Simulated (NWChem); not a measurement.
# Run report: CH$_{5}$GaN$_{2}$, energy and gradient calculation

System: CH$_{5}$GaN$_{2}$, SMILES N=[C](N)[GaH2].
Method: HF/def2-SVP, RHF (NWChem 7.3.0).

The geometry comes from this level: PBE0-D4/def2-TZVP.

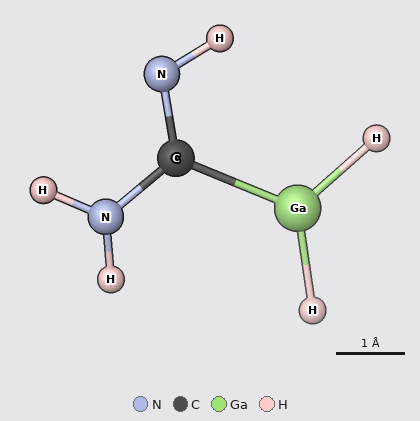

Fig. 1: The input geometry (ball-and-stick view, seen at a tilt). Sticks mark near contacts. Bond lengths as drawn: C–Ga 1.99 Å, C–N 1.28 to 1.37 Å, Ga–H 1.57 Å and H–N 1.00 to 1.02 Å.

**Input file**
```
start ch5gan2
title "CH5GaN2"
memory 2200 mb
charge 0
geometry noautosym nocenter noautoz
   load ch5gan2.xyz
end
basis spherical bse
   N library def2-SVP
   C library def2-SVP
   Ga library def2-SVP
   H library def2-SVP
end
scf
   thresh 1e-08
   maxiter 80
   noprint "final vectors analysis"
end
task scf gradient
```

**File ch5gan2.xyz**
```
9
CH5GaN2
N     -0.235900     0.505800    -1.598300
C      0.147300     0.250700    -0.403900
N      1.293000     0.827100     0.065600
Ga    -0.835500    -1.007100     0.790500
H     -1.068100    -0.023100    -1.839200
H      1.474700     0.850900     1.051500
H      1.707400     1.555900    -0.497300
H     -2.048700    -1.751300     0.133000
H     -0.434100    -1.209000     2.298100
```

Machine: 1 thread of Intel Xeon @ 2.90GHz (Ice Lake), 192 GiB of memory available, shared host.

Launched with:
```bash
nwchem ch5gan2.nw > ch5gan2.out
```

**The program's output**
```
Northwest Computational Chemistry Package (NWChem) 7.3.0
             --------------------------------------------------------

           Job information
           ---------------

    nwchem branch   = 7.3.0
    use scalapack   = T
    input           = ch5gan2.nw
    prefix          = ch5gan2.
    data base       = ./ch5gan2.db
    status          = startup
    nproc           =        1

           Memory information
           ------------------

    heap     =     72089598 doubles =      550.0 Mbytes
    stack    =     72089595 doubles =      550.0 Mbytes
    global   =    144179200 doubles =     1100.0 Mbytes (distinct from heap & stack)
    total    =    288358393 doubles =     2200.0 Mbytes
    verify   = yes
    hardfail = no

           Directory information
           ---------------------

  0 permanent = .
  0 scratch   = .

                                NWChem Input Module
                                -------------------

                                      CH5GaN2
                                      -------

 Scaling coordinates for geometry "geometry" by  1.889725989
 (inverse scale =  0.529177249)

                             Geometry "geometry" -> ""
                             -------------------------

 Output coordinates in angstroms (scale by  1.889725989 to convert to a.u.)

  No.       Tag          Charge          X              Y              Z
 ---- ---------------- ---------- -------------- -------------- --------------
    1 N                    7.0000    -0.23590000     0.50580000    -1.59830000
    2 C                    6.0000     0.14730000     0.25070000    -0.40390000
    3 N                    7.0000     1.29300000     0.82710000     0.06560000
    4 Ga                  31.0000    -0.83550000    -1.00710000     0.79050000
    5 H                    1.0000    -1.06810000    -0.02310000    -1.83920000
    6 H                    1.0000     1.47470000     0.85090000     1.05150000
    7 H                    1.0000     1.70740000     1.55590000    -0.49730000
    8 H                    1.0000    -2.04870000    -1.75130000     0.13300000
    9 H                    1.0000    -0.43410000    -1.20900000     2.29810000

      Atomic Mass
      -----------

      N                 14.003070
      C                 12.000000
      Ga                68.925700
      H                  1.007825

 Effective nuclear repulsion energy (a.u.)     237.3890765563

            Nuclear Dipole moment (a.u.)
            ----------------------------
        X                 Y               Z
 ---------------- ---------------- ----------------
   -33.9882336854   -39.6128141178    23.6202520491

            XYZ format geometry
            -------------------
     9
 geometry
 N                    -0.23590000     0.50580000    -1.59830000
 C                     0.14730000     0.25070000    -0.40390000
 N                     1.29300000     0.82710000     0.06560000
 Ga                   -0.83550000    -1.00710000     0.79050000
 H                    -1.06810000    -0.02310000    -1.83920000
 H                     1.47470000     0.85090000     1.05150000
 H                     1.70740000     1.55590000    -0.49730000
 H                    -2.04870000    -1.75130000     0.13300000
 H                    -0.43410000    -1.20900000     2.29810000

 ==============================================================================
                                internuclear distances
 ------------------------------------------------------------------------------
       center one      |      center two      | atomic units |  angstroms
 ------------------------------------------------------------------------------
    2 C                |   1 N                |     2.41893  |     1.28004
    3 N                |   2 C                |     2.58091  |     1.36576
    4 Ga               |   2 C                |     3.76741  |     1.99363
    5 H                |   1 N                |     1.91816  |     1.01505
    6 H                |   3 N                |     1.89499  |     1.00279
    7 H                |   3 N                |     1.90828  |     1.00982
    8 H                |   4 Ga               |     2.96271  |     1.56780
    9 H                |   4 Ga               |     2.97279  |     1.57313
 ------------------------------------------------------------------------------
                         number of included internuclear distances:          8
 ==============================================================================

 ==============================================================================
                                 internuclear angles
 ------------------------------------------------------------------------------
        center 1       |       center 2       |       center 3       |  degrees
 ------------------------------------------------------------------------------
    2 C                |   1 N                |   5 H                |   111.29
    1 N                |   2 C                |   3 N                |   119.20
    1 N                |   2 C                |   4 Ga               |   122.49
    3 N                |   2 C                |   4 Ga               |   118.28
    2 C                |   3 N                |   6 H                |   120.00
    2 C                |   3 N                |   7 H                |   117.21
    6 H                |   3 N                |   7 H                |   117.16
    2 C                |   4 Ga               |   8 H                |   115.45
    2 C                |   4 Ga               |   9 H                |   121.96
    8 H                |   4 Ga               |   9 H                |   122.58
 ------------------------------------------------------------------------------
                            number of included internuclear angles:         10
 ==============================================================================

                      Basis "ao basis" -> "" (spherical)
                      -----
  [basis functions not shown]

 Summary of "ao basis" -> "" (spherical)
 ------------------------------------------------------------------------------
       Tag                 Description            Shells   Functions and Types
 ---------------- ------------------------------  ------  ---------------------
 N                          def2-SVP                 6       14   3s2p1d
 C                          def2-SVP                 6       14   3s2p1d
 Ga                         def2-SVP                12       32   5s4p3d
 H                          def2-SVP                 3        5   2s1p

                                 NWChem SCF Module
                                 -----------------

                                      CH5GaN2

  ao basis        = "ao basis"
  functions       =    99
  atoms           =     9
  closed shells   =    28
  open shells     =     0
  charge          =   0.00
  wavefunction    = RHF
  input vectors   = atomic
  output vectors  = ./ch5gan2.movecs
  use symmetry    = F
  symmetry adapt  = F

 Summary of "ao basis" -> "ao basis" (spherical)
 ------------------------------------------------------------------------------
       Tag                 Description            Shells   Functions and Types
 ---------------- ------------------------------  ------  ---------------------
 N                          def2-SVP                 6       14   3s2p1d
 C                          def2-SVP                 6       14   3s2p1d
 Ga                         def2-SVP                12       32   5s4p3d
 H                          def2-SVP                 3        5   2s1p

 Forming initial guess at       0.1s

      Superposition of Atomic Density Guess
      -------------------------------------

 Sum of atomic energies:       -2071.58542981

      Non-variational initial energy
      ------------------------------

 Total energy =   -2073.512906
 1-e energy   =   -3357.113847
 2-e energy   =    1046.211864
 HOMO         =      -0.270293
 LUMO         =      -0.039557

 Starting SCF solution at       0.7s

 ----------------------------------------------
         Quadratically convergent ROHF

 Convergence threshold     :          1.000E-08
 Maximum no. of iterations :           80
 Final Fock-matrix accuracy:          1.000E-10
 ----------------------------------------------

              iter       energy          gnorm     gmax       time
             ----- ------------------- --------- --------- --------
                 1    -2072.4472592455  1.03D+00  1.92D-01      1.9
                 2    -2072.5147753748  3.66D-01  6.16D-02      5.1
                 3    -2072.5279488442  3.06D-02  8.00D-03      8.6
                 4    -2072.5281691740  9.08D-04  1.75D-04     13.1
                 5    -2072.5281692716  5.90D-07  1.47D-07     21.1
                 6    -2072.5281692716  6.35D-10  1.86D-10     28.2

       Final RHF  results
       ------------------

         Total SCF energy =  -2072.528169271613
      One-electron energy =  -3359.691225538261
      Two-electron energy =   1049.773979710393
 Nuclear repulsion energy =    237.389076556256

        Time for solution =     27.5s

             Final eigenvalues
             -----------------

              1
    1 -378.7974
    2  -48.1678
    3  -42.5098
    4  -42.5062
    5  -42.5061
    6  -15.5607
    7  -15.5174
    8  -11.2877
    9   -6.4067
   10   -4.5058
   11   -4.4981
   12   -4.4979
   13   -1.2327
   14   -1.2148
   15   -1.2118
   16   -1.2114
   17   -1.2061
   18   -1.2034
   19   -1.1127
   20   -0.7849
   21   -0.7192
   22   -0.6172
   23   -0.6070
   24   -0.5179
   25   -0.5102
   26   -0.4406
   27   -0.3674
   28   -0.3528
   29    0.0302
   30    0.1412
   31    0.1559
   32    0.1845
   33    0.2078
   34    0.2169
   35    0.2524
   36    0.2718
   37    0.3127
   38    0.3498

 center of mass
 --------------
 x =  -0.68625908 y =  -0.80123392 z =   0.48633924

 moments of inertia (a.u.)
 ------------------
         551.709360224917        -222.502771637821          98.956567995903
        -222.502771637821         541.583598318448         203.843614964661
          98.956567995903         203.843614964661         497.461301551865

  Mulliken analysis of the total density
  --------------------------------------

    Atom       Charge   Shell Charges
 -----------   ------   -------------------------------------------------------
    1 N    7     7.30   1.99  1.00  0.55  2.30  1.44  0.03
    2 C    6     6.08   1.99  0.91  0.32  1.92  0.85  0.09
    3 N    7     7.27   1.99  0.94  0.42  2.45  1.46  0.02
    4 Ga  31    30.38   2.00  2.00  2.00  0.93  0.11  6.00  5.98  0.90  0.37  8.11  1.82  0.16
    5 H    1     0.88   0.74  0.10  0.05
    6 H    1     0.86   0.72  0.08  0.05
    7 H    1     0.86   0.71  0.10  0.05
    8 H    1     1.18   0.70  0.47  0.01
    9 H    1     1.18   0.70  0.48  0.01

       Multipole analysis of the density wrt the origin
       ------------------------------------------------

     L   x y z        total         open         nuclear
     -   - - -        -----         ----         -------
     0   0 0 0     -0.000000      0.000000     56.000000

     1   1 0 0      0.033376      0.000000    -33.988234
     1   0 1 0     -0.146562      0.000000    -39.612814
     1   0 0 1      1.023255      0.000000     23.620252

     2   2 0 0    -25.559989      0.000000    158.837166
     2   1 1 0      0.397001      0.000000    146.433531
     2   1 0 1      0.917962      0.000000    -57.859703
     2   0 2 0    -25.843165      0.000000    164.527803
     2   0 1 1      2.916845      0.000000   -119.323686
     2   0 0 2    -30.744173      0.000000    172.471841

                              NWChem Gradients Module
                              -----------------------

                                      CH5GaN2

  wavefunction    =   RHF

                         RHF ENERGY GRADIENTS

    atom               coordinates                        gradient
                 x          y          z           x          y          z
   1 N      -0.445786   0.955823  -3.020349    0.002028   0.009428  -0.016342
   2 C       0.278357   0.473754  -0.763260    0.003987  -0.006819   0.020867
   3 N       2.443416   1.562992   0.123966   -0.006642  -0.005459  -0.002287
   4 Ga     -1.578866  -1.903143   1.493828    0.003397   0.003405  -0.001620
   5 H      -2.018416  -0.043653  -3.475584   -0.007149  -0.005265  -0.001748
   6 H       2.786779   1.607968   1.987047    0.000813  -0.001481   0.006708
   7 H       3.226518   2.940225  -0.939761    0.003040   0.005397  -0.005176
   8 H      -3.871482  -3.309477   0.251334    0.001098   0.001062  -0.000187
   9 H      -0.820330  -2.284679   4.342779   -0.000571  -0.000267  -0.000217

                 ----------------------------------------
                 |  Time  |  1-e(secs)   |  2-e(secs)   |
                 ----------------------------------------
                 |  CPU   |       0.01   |       5.61   |
                 ----------------------------------------
                 |  WALL  |       0.01   |       5.61   |
                 ----------------------------------------

 Task  times  cpu:       33.8s     wall:       33.8s
 Total times  cpu:       33.8s     wall:       33.8s
```

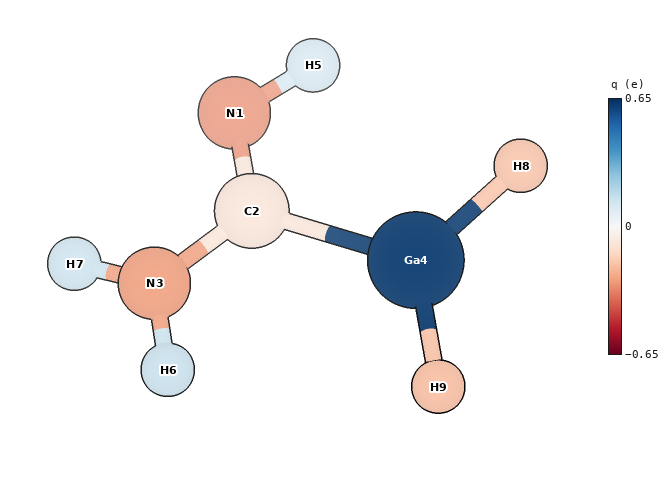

Fig. 2: Mulliken charges, as the colour of each atom (ball-and-stick view, seen at a tilt; atoms are numbered from 1 in the order of the input). By element: N −0.30 to −0.27, C −0.08, Ga +0.62 and H −0.18 to +0.14 e.

**Summary**

| quantity | value |
| --- | --- |
| outcome | converged |
| total energy | −2072.528169 hartree |
| basis functions | 99 |
| largest force | 1.147 eV/Å |
| dipole moment | 2.63 D |
| wall time | 35 s |
| peak memory | 0.1 GiB |
